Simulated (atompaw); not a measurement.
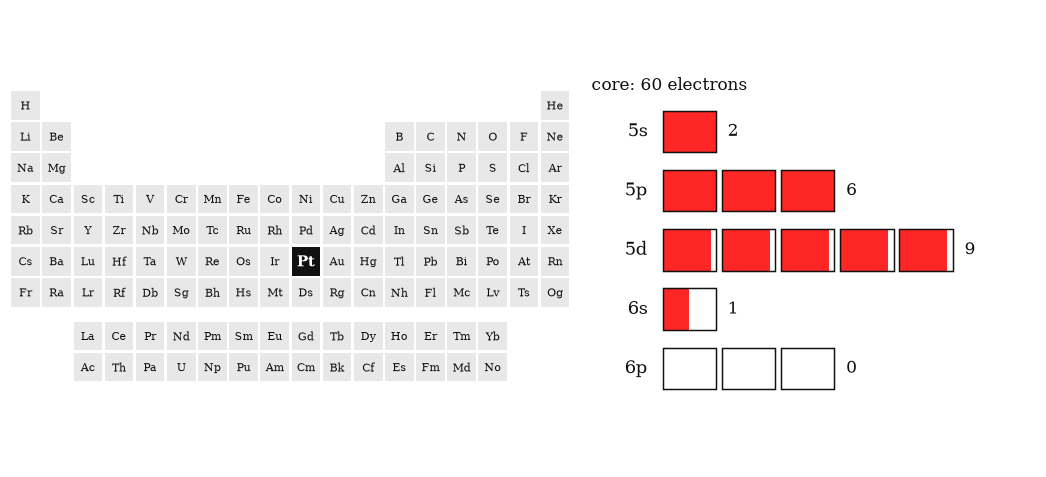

Fig. 1: Left, the place of platinum in the periodic table; right, the valence shells of the reference configuration: a box for each of the 2l + 1 orbitals, shaded by the share of the shell that is filled, with the electron count at the right.

Pseudopotential generation, with input and output: Pt

- system: platinum (Pt, Z = 78), core [Kr] 4d10 4f14, reference valence 5s2 5p6 5d9 6s1 6p0, valence charge 18.
- method: PAW (atompaw) potential, LDA (PW92), scalar-relativistic, made with atompaw 4.2.0.5

**Input file**
```
Pt 78
LDA-PW scalarrelativistic loggrid 2001 logderivrange -10 5 376
6 6 5 4 0 0
6 0 1
6 1 0
5 2 9
0 0 0
c
c
c
c
v
v
c
c
c
v
v
c
c
v
c
2
2.45 2.05 2.00 1.90
n
n
y
-0.05
n
custom rrkj vanderbiltortho besselshape
3 0 troulliermartins
1.70
1.70
1.45
1.80
2.45
2.45
```

The lines that ask for output files, and the closing END, are left off the end of the input.

Run as:
```bash
atompaw < Pt.input > Pt.log
```

**Log**
```
 Completed calculations for Pt (AE)

 Exchange-correlation type: LDA, Perdew-Wang correlation

 Radial integration grid is logarithmic
 r0 =   8.7953405E-05 h =   6.8603656E-03   n =      2001 rmax =   8.0000000E+01

 Scalar relativistic calculation

 AEatom converged in  40 iterations
   nz     =  78.00
   delta  =       1.077805472031E-14

 All Electron Orbital energies:
  n  l      occupancy      energy
  1  0      2.0000000E+00 -5.7605044E+03
  2  0      2.0000000E+00 -1.0120601E+03
  3  0      2.0000000E+00 -2.3769950E+02
  4  0      2.0000000E+00 -5.1029784E+01
  5  0      2.0000000E+00 -7.5116997E+00
  6  0      1.0000000E+00 -4.3817493E-01
  2  1      6.0000000E+00 -8.7735641E+02
  3  1      6.0000000E+00 -1.9848211E+02
  4  1      6.0000000E+00 -3.8165811E+01
  5  1      6.0000000E+00 -4.1369512E+00
  6  1      0.0000000E+00 -7.0332555E-02
  3  2      1.0000000E+01 -1.5590594E+02
  4  2      1.0000000E+01 -2.2547794E+01
  5  2      9.0000000E+00 -4.6858161E-01
  4  3      1.4000000E+01 -5.1818893E+00

 Total energy
   Total                    :   -36806.47582100653381

 ---
 Completed calculations for Pt (SC)

 Exchange-correlation type: LDA, Perdew-Wang correlation

 Radial integration grid is logarithmic
 r0 =   8.7953405E-05 h =   6.8603656E-03   n =      2001 rmax =   8.0000000E+01

 Scalar relativistic calculation

 SCatom converged in   4 iterations
   nz     =  78.00
   delta  =       2.127881334084E-15

 Valence Electron Orbital energies:
  n  l      occupancy      energy
   5  0      2.0000000E+00 -7.5116997E+00
   6  0      1.0000000E+00 -4.3817493E-01
   5  1      6.0000000E+00 -4.1369513E+00
   6  1      0.0000000E+00 -7.0332554E-02
   5  2      9.0000000E+00 -4.6858160E-01

 Total energy
   Total                    :   -36806.47582098611747
   Valence                  :     -895.82291603856152

 PAW parameters:
       lmax =            2
         rc =    2.4520543003421298
        irc =         1493
   rc_shape =    2.0514557325972071
    rc_vloc =    2.0096642461546415
    rc_core =    1.9023353687724733
   Vloc: Norm-conserving Troullier-Martins with l= 3;e=   0.0000E+00
   Projector type: RRKJ pseudization + Vanderbilt ortho.
   Bessel compensation charge shape zeroed at   2.0515E+00

 Number of basis functions     6
 No.   n  nodes  l      Energy         Cp coeff         Occ
  1    5    4    0   -0.7511700E+01 -0.1203110E+01  0.2000000E+01
  2    6    5    0   -0.4381749E+00 -0.1031012E+01  0.1000000E+01
  3    5    3    1   -0.4136951E+01 -0.4514965E+01  0.6000000E+01
  4    6    4    1   -0.7033255E-01 -0.6852759E+01  0.0000000E+00
  5    5    2    2   -0.4685816E+00 -0.2885396E+02  0.9000000E+01
  6  999    3    2   -0.5000000E-01 -0.2295808E+00  0.0000000E+00

 Eigenvalues of overlap operator (in the basis of projectors):
    1       -6.00983759E-02
    2        1.09597398E-01
    3        2.28546611E-01
    4        8.30777357E+00
    5        2.73785936E+01
    6        1.38151813E+02

The overlap operator has at least one negative eigenvalue!
It might be not positive definite...
Program is stopping.
This probably means that your projectors are too similar
or that your PAW basis is incomplete.
Advice: try to change your input parameters (f.i. : reference energies).
```

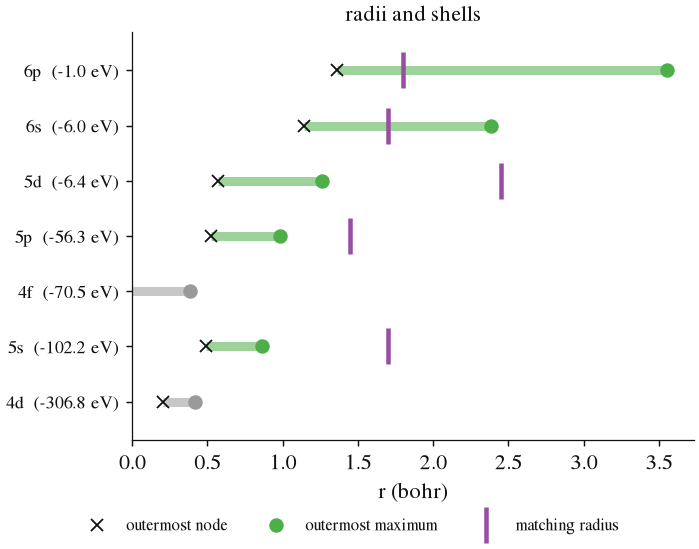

Fig. 2: Outer shells of the all-electron reference atom: each bar runs from the outermost node (or the nucleus) to the outermost maximum of u(r); the tick is the radius chosen for the pseudo-wave. Shells without a tick have no pseudo-wave of their own. Levels, nodes and maxima are from ld1.x, scalar-relativistic.

- Radii against the shells: 5s: 1.70 bohr, outside the maximum; 5p: 1.45 bohr, outside the maximum; 5d: 2.45 bohr, outside the maximum; 6s: 1.70 bohr, between node and maximum; 6p: 1.80 bohr, between node and maximum.

**Outcome**

- outcome: ended with an error
- hardware: 1 CPU thread, shared host
- wall time: 13 s

**Diagnosis**

The generator stopped with the message “atompaw: The overlap operator has at least one negative eigenvalue!”. In words: the overlap operator built from these waves and projectors is not positive definite.
